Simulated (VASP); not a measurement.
**Ru: geometry relaxation (part 1 of 2)**

The run: geometry relaxation of Ru (1 atom in the cell). Method and program: Kohn-Sham DFT of a periodic cell, r2SCAN with rVV10, VASP PAW PBE potentials, recommended, no spin polarisation (VASP 6.6.1).

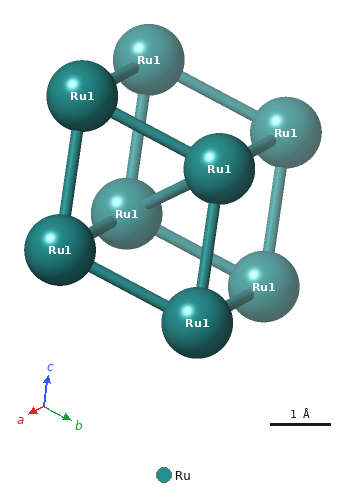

**Figure 1.** The structure as given in the input (ball-and-stick view of the cell of the calculation, seen slightly off an axis; atoms are numbered from 1 in the order of the input). Near neighbours in the crystal (not all of them lie inside the picture): Ru has 8 Ru at 2.60 Å.

INCAR:
```
SYSTEM = Ru
PREC     = Accurate       ! precision mode
ENCUT    = 600            ! plane-wave cutoff, eV
EDIFF    = 1E-7           ! SCF threshold, eV
ISMEAR   = 0              ! smearing method
SIGMA    = 0.1            ! smearing width, eV
LREAL    = .False.        ! projectors in reciprocal space
LASPH    = .True.         ! aspherical terms in the spheres
NELM     = 100            ! most SCF steps
ALGO     = Normal         ! electronic algorithm
ISIF     = 3              ! what is computed and relaxed
LWAVE    = .False.        ! write WAVECAR
LCHARG   = .False.        ! write CHGCAR
METAGGA  = R2SCAN         ! meta-GGA
LMIXTAU  = .True.       
LUSE_VDW = .True.       
IVDW_NL  = 2            
BPARAM   = 11.95        
CPARAM   = 0.0093       
IBRION   = 2              ! ionic algorithm
NSW      = 90             ! ionic steps
EDIFFG   = -0.005         ! ionic threshold
```

KPOINTS:
```
regular mesh
0
Gamma
  20 20 20
  0 0 0
```

POSCAR:
```
Ru
1.0
   -1.5036946000      1.5036946000      1.5036946000
    1.5036946000     -1.5036946000      1.5036946000
    1.5036946000      1.5036946000     -1.5036946000
Ru
1
Direct
    0.0000000000      0.0000000000      0.0000000000
```

Hardware: 1 thread of AMD EPYC (Zen 5), 64 GiB of memory available, shared host.

Run as:
```bash
cat potpaw_PBE.64/Ru_pv/POTCAR > POTCAR
mpirun -np 1 vasp_std > vasp.out
```

OSZICAR:
```
N       E                     dE             d eps       ncg     rms          rms(c)
DAV:   1     0.973901670392E+02    0.97390E+02   -0.96857E+03  5640   0.155E+03
DAV:   2    -0.280170562314E+02   -0.12541E+03   -0.12037E+03  5766   0.386E+02
DAV:   3    -0.297512532941E+02   -0.17342E+01   -0.16844E+01  6544   0.489E+01
DAV:   4    -0.297588670459E+02   -0.76138E-02   -0.74964E-02  6411   0.330E+00
DAV:   5    -0.297589166903E+02   -0.49644E-04   -0.49627E-04  6439   0.243E-01    0.169E+01
DAV:   6    -0.239841919562E+02    0.57747E+01   -0.69422E+00  6193   0.346E+01    0.160E+00
DAV:   7    -0.245054925999E+02   -0.52130E+00   -0.58790E-01  5767   0.876E+00    0.278E+00
DAV:   8    -0.245157749459E+02   -0.10282E-01   -0.92076E-02  6034   0.400E+00    0.540E-01
DAV:   9    -0.245245504510E+02   -0.87755E-02   -0.26095E-02  6073   0.200E+00    0.421E-01
DAV:  10    -0.245243803883E+02    0.17006E-03   -0.23483E-03  6061   0.602E-01    0.300E-01
DAV:  11    -0.245245285610E+02   -0.14817E-03   -0.27321E-03  6124   0.648E-01    0.468E-02
DAV:  12    -0.245244983410E+02    0.30220E-04   -0.92383E-05  6076   0.149E-01    0.300E-02
DAV:  13    -0.245245835336E+02   -0.85193E-04   -0.32848E-05  6154   0.703E-02    0.891E-03
DAV:  14    -0.245245963969E+02   -0.12863E-04   -0.47374E-06  6076   0.210E-02    0.159E-03
DAV:  15    -0.245245963752E+02    0.21684E-07   -0.16597E-07  4865   0.555E-03
   1 F= -.24524596E+02 E0= -.24520074E+02  d E =-.245246E+02
       N       E                     dE             d eps       ncg     rms          rms(c)
DAV:   1    -0.263127736906E+02   -0.17882E+01   -0.36440E+01  5695   0.920E+01    0.906E+00
DAV:   2    -0.243908095136E+02    0.19220E+01   -0.49550E+00  5695   0.283E+01    0.288E+00
DAV:   3    -0.244302953517E+02   -0.39486E-01   -0.13218E-01  6010   0.482E+00    0.160E+00
DAV:   4    -0.244245969501E+02    0.56984E-02   -0.81407E-02  5917   0.303E+00    0.635E-01
DAV:   5    -0.244462023409E+02   -0.21605E-01   -0.17673E-03  5992   0.561E-01    0.517E-01
DAV:   6    -0.244651836309E+02   -0.18981E-01   -0.75839E-03  5899   0.107E+00    0.172E-01
DAV:   7    -0.244739618903E+02   -0.87783E-02   -0.66615E-03  5809   0.111E+00    0.444E-02
DAV:   8    -0.244753786704E+02   -0.14168E-02   -0.88546E-04  5857   0.378E-01    0.205E-02
DAV:   9    -0.244755437412E+02   -0.16507E-03   -0.35519E-05  6172   0.604E-02    0.627E-03
DAV:  10    -0.244755487921E+02   -0.50509E-05   -0.33008E-06  6019   0.182E-02    0.283E-03
DAV:  11    -0.244755515283E+02   -0.27362E-05   -0.71876E-07  5824   0.112E-02    0.135E-03
DAV:  12    -0.244755508323E+02    0.69599E-06   -0.97291E-08  3110   0.413E-03    0.501E-04
DAV:  13    -0.244755508941E+02   -0.61762E-07   -0.68116E-09  2975   0.109E-03
   2 F= -.24475551E+02 E0= -.24470460E+02  d E =0.490455E-01
       N       E                     dE             d eps       ncg     rms          rms(c)
DAV:   1    -0.254966952957E+02   -0.10211E+01   -0.18941E+01  5722   0.642E+01    0.903E+00
DAV:   2    -0.244943364660E+02    0.10024E+01   -0.24074E+00  5737   0.203E+01    0.144E+00
DAV:   3    -0.245113951808E+02   -0.17059E-01   -0.10485E-01  6052   0.429E+00    0.797E-01
DAV:   4    -0.245079687152E+02    0.34265E-02   -0.43824E-02  5971   0.229E+00    0.714E-01
DAV:   5    -0.245305651056E+02   -0.22596E-01   -0.10753E-02  5869   0.125E+00    0.190E-01
DAV:   6    -0.245295685003E+02    0.99661E-03   -0.77894E-04  6073   0.331E-01    0.135E-01
DAV:   7    -0.245309084006E+02   -0.13399E-02   -0.10639E-03  5890   0.456E-01    0.363E-02
DAV:   8    -0.245311808600E+02   -0.27246E-03   -0.19252E-04  5863   0.176E-01    0.304E-03
DAV:   9    -0.245311797730E+02    0.10870E-05   -0.23224E-06  6178   0.186E-02    0.172E-03
DAV:  10    -0.245311824917E+02   -0.27187E-05   -0.69949E-07  5884   0.125E-02    0.104E-03
DAV:  11    -0.245311808522E+02    0.16395E-05   -0.15707E-07  4165   0.570E-03    0.823E-05
DAV:  12    -0.245311810919E+02   -0.23971E-06   -0.67915E-09  2969   0.123E-03    0.148E-04
DAV:  13    -0.245311810234E+02    0.68462E-07   -0.12713E-09  2927   0.484E-04
   3 F= -.24531181E+02 E0= -.24526520E+02  d E =-.658465E-02
       N       E                     dE             d eps       ncg     rms          rms(c)
DAV:   1    -0.245312522161E+02   -0.71124E-04   -0.13291E-03  5776   0.550E-01    0.656E-02
DAV:   2    -0.245311821991E+02    0.70017E-04   -0.17496E-04  5782   0.170E-01    0.106E-02
DAV:   3    -0.245311838215E+02   -0.16225E-05   -0.63330E-06  6094   0.336E-02    0.489E-03
DAV:   4    -0.245311841755E+02   -0.35398E-06   -0.35988E-06  5953   0.206E-02    0.539E-03
DAV:   5    -0.245311861785E+02   -0.20030E-05   -0.72924E-07  5848   0.108E-02    0.136E-03
DAV:   6    -0.245311861378E+02    0.40680E-07   -0.85053E-08  3341   0.338E-03
   4 F= -.24531186E+02 E0= -.24526529E+02  d E =-.658976E-02
```

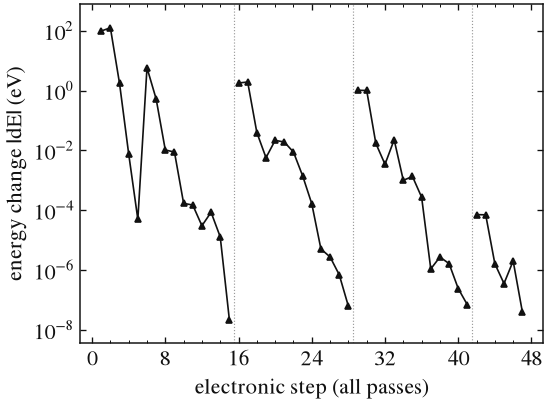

**Figure 2.** Convergence of the self-consistent field: energy change |dE| against the electronic step. Each stretch between dotted lines is the SCF of one geometry step of a relaxation. The 4 ionic steps take 6 to 15 electronic steps each. The density is held fixed in the first few steps, and dE rises again when its update begins.

Parts of OUTCAR:
```
SYSTEM = Ru
   PREC = Accurate
   ENCUT = 600
   EDIFF = 1E-7
   ISMEAR = 0
   LREAL = .False.
   LASPH = .True.
   NELM = 100
   ISIF = 3
   METAGGA = R2SCAN
   IVDW_NL = 2
   BPARAM = 11.95
   IBRION = 2
   NSW = 90
   EDIFFG = -0.005

 ion  position               nearest neighbor table
   1  0.000  0.000  0.000-

  LATTYP: Found a body centered cubic cell.
 ALAT       =     3.0073892000

  Lattice vectors:

 A1 = (  -1.5036946000,   1.5036946000,   1.5036946000)
 A2 = (   1.5036946000,  -1.5036946000,   1.5036946000)
 A3 = (   1.5036946000,   1.5036946000,  -1.5036946000)

Analysis of symmetry for initial positions (statically):
=====================================================================
 Subroutine PRICEL returns:
 Original cell was already a primitive cell.

 Routine SETGRP: Setting up the symmetry group for a
 body centered cubic supercell.

 Subroutine GETGRP returns: Found 48 space group operations
 (whereof 48 operations were pure point group operations)
 out of a pool of 48 trial point group operations.

The static configuration has the point symmetry O_h .

Analysis of symmetry for dynamics (positions and initial velocities):
=====================================================================
 Subroutine PRICEL returns:
 Original cell was already a primitive cell.

 Routine SETGRP: Setting up the symmetry group for a
 body centered cubic supercell.

 Subroutine GETGRP returns: Found 48 space group operations
 (whereof 48 operations were pure point group operations)
 out of a pool of 48 trial point group operations.

The dynamic configuration has the point symmetry O_h .

 Subroutine INISYM returns: Found 48 space group operations
 (whereof 48 operations are pure point group operations),
 and found     1 'primitive' translations

----------------------------------------------------------------------------------------

                                     Primitive cell

  volume of cell :      13.6000

  direct lattice vectors                    reciprocal lattice vectors
    -1.503694600  1.503694600  1.503694600     0.000000000  0.332514328  0.332514328
     1.503694600 -1.503694600  1.503694600     0.332514328  0.000000000  0.332514328
     1.503694600  1.503694600 -1.503694600     0.332514328  0.332514328  0.000000000

  length of vectors
     2.604475446  2.604475446  2.604475446     0.470246273  0.470246273  0.470246273

  position of ions in fractional coordinates (direct lattice)
     0.000000000  0.000000000  0.000000000

  ion indices of the primitive-cell ions
   primitive index   ion index
                 1           1

----------------------------------------------------------------------------------------

 KPOINTS: regular mesh

Automatic generation of k-mesh.
 Grid dimensions read from file:
 generate k-points for:   20   20   20

 Generating k-lattice:

  Cartesian coordinates                     Fractional coordinates (reciprocal lattice)
     0.000000000  0.016625716  0.016625716     0.050000000  0.000000000  0.000000000
     0.016625716  0.000000000  0.016625716     0.000000000  0.050000000  0.000000000
     0.016625716  0.016625716  0.000000000     0.000000000  0.000000000  0.050000000

  Length of vectors
     0.023512314  0.023512314  0.023512314

  Shift w.r.t. Gamma in fractional coordinates (k-lattice)
     0.000000000  0.000000000  0.000000000

 Subroutine IBZKPT returns following result:
 ===========================================

 Found    256 irreducible k-points:

 Following reciprocal coordinates:
            Coordinates               Weight
  0.000000  0.000000  0.000000      1.000000
  0.050000  0.000000  0.000000     12.000000
  0.100000  0.000000  0.000000     12.000000
  0.150000  0.000000  0.000000     12.000000
  0.200000  0.000000  0.000000     12.000000
  0.250000  0.000000  0.000000     12.000000
  0.300000  0.000000  0.000000     12.000000
  0.350000  0.000000  0.000000     12.000000
  0.400000  0.000000  0.000000     12.000000
  0.450000  0.000000  0.000000     12.000000
  0.500000  0.000000  0.000000      6.000000
  0.050000  0.050000  0.000000     24.000000
  0.100000  0.050000  0.000000     48.000000
  0.150000  0.050000  0.000000     48.000000
  0.200000  0.050000 -0.000000     48.000000
  0.250000  0.050000  0.000000     48.000000
  0.300000  0.050000 -0.000000     48.000000
  0.350000  0.050000  0.000000     48.000000
  0.400000  0.050000  0.000000     48.000000
  0.450000  0.050000  0.000000     48.000000
  0.100000  0.100000  0.000000     24.000000
  0.150000  0.100000 -0.000000     48.000000
  0.200000  0.100000 -0.000000     48.000000
  0.250000  0.100000  0.000000     48.000000
 [... further k-points ...]
   k-points           NKPTS =    256   k-points in BZ     NKDIM =    256   number of bands    NBANDS=     11
   number of dos      NEDOS =    301   number of ions     NIONS =      1
   total plane-waves  NPLWV =  13824
   dimension x,y,z NGX =    24 NGY =   24 NGZ =   24
   dimension x,y,z NGXF=    48 NGYF=   48 NGZF=   48
   ions per type =               1
   NGX,Y,Z   is equivalent  to a cutoff of  15.32, 15.32, 15.32 a.u.
   NGXF,Y,Z  is equivalent  to a cutoff of  30.64, 30.64, 30.64 a.u.
 SYSTEM =  Ru
   PREC   = accura    normal or accurate (medium, high low for compatibility)
   ISTART =      0    job   : 0-new  1-cont  2-samecut
   ICHARG =      2    charge: 1-file 2-atom 10-const
   ISPIN  =      1    spin polarized calculation?
   LNONCOLLINEAR =      F non collinear calculations
   LSORBIT =      F    spin-orbit coupling
   LASPH  =      T    aspherical Exc in radial PAW
   ENCUT  =  600.0 eV  44.10 Ry    6.64 a.u.   5.20  5.20  5.20*2*pi/ulx,y,z
   NELM   =    100;   NELMIN=  2; NELMDL= -5     # of ELM steps
   EDIFF  = 0.1E-06   stopping-criterion for ELM
   LREAL  =      F    real-space projection
   EDIFFG = -.5E-02   stopping-criterion for IOM
   NSW    =     90    number of steps for IOM
   IBRION =      2    ionic relax: 0-MD 1-quasi-New 2-CG
   NFREE  =      1    steps in history (QN), initial steepest desc. (CG)
   ISIF   =      3    stress and relaxation
   ISYM   =      2    0-nonsym 1-usesym 2-fastsym
   POTIM  = 0.5000    time-step for ionic-motion
   TEBEG  =    0.0;   TEEND  =   0.0 temperature during run
   PSTRESS=    0.0 pullay stress
   NELECT =      14.0000    total number of electrons
   NUPDOWN=      -1.0000    fix difference up-down
   EMIN   =  10.00;   EMAX   =-10.00  energy-range for DOS
   EFERMI =   0.00;   METHOD = LEGACY
   ISMEAR =     0;   SIGMA  =   0.10  broadening in eV -4-tet -1-fermi 0-gaus
   EFERMI_NEDOS =   21; number of points for ismear=-14 and -15
   IALGO  =     38    algorithm
   IMIX   =      4    mixing-type and parameters
     AMIX     =   0.40;   BMIX     =  1.00
     AMIX_MAG =   1.60;   BMIX_MAG =  1.00
  volume/ion in A,a.u.               =      13.60        91.78
  Fermi-wavevector in a.u.,A,eV,Ry     =   1.652994  3.123705 37.176399  2.732388
  Thomas-Fermi vector in A             =   2.741508
   LORBIT       =      0    0 simple, 1 ext, 2 COOP (PROOUT), +10 PAW based schemes
   METAGGA = R2SCAN    functional components
   LHFCALC =     F    Hartree Fock is set to
   AEXX    =    0.0000 exact exchange contribution
   IVDW_NL    =     2    kernel type
   BPARAM     =11.9500
   IVDW    =     0    specifies the selected vdW correction
   LEPSILON=     F    determine dielectric tensor
   LRPA    =     F    only Hartree local field effects (RPA)
 conjugate gradient relaxation of ions
 non-spin polarized calculation
 Gauss-broadening in eV      SIGMA  =   0.10
  energy-cutoff  :      600.00
  volume of cell :       13.60
 maximum number of plane-waves:       470
 NGX is ok and might be reduce to    24
   NGX = 11   NGY = 11   NGZ = 11

--------------------------------------- Ionic step        1  -------------------------------------------

 number of electron      13.9999998 magnetization
```

Cost: the VASP run behind this needed 6.7 min (wall time) on one MPI rank of AMD EPYC 9R45 (Zen 5). The machine was shared with other jobs.
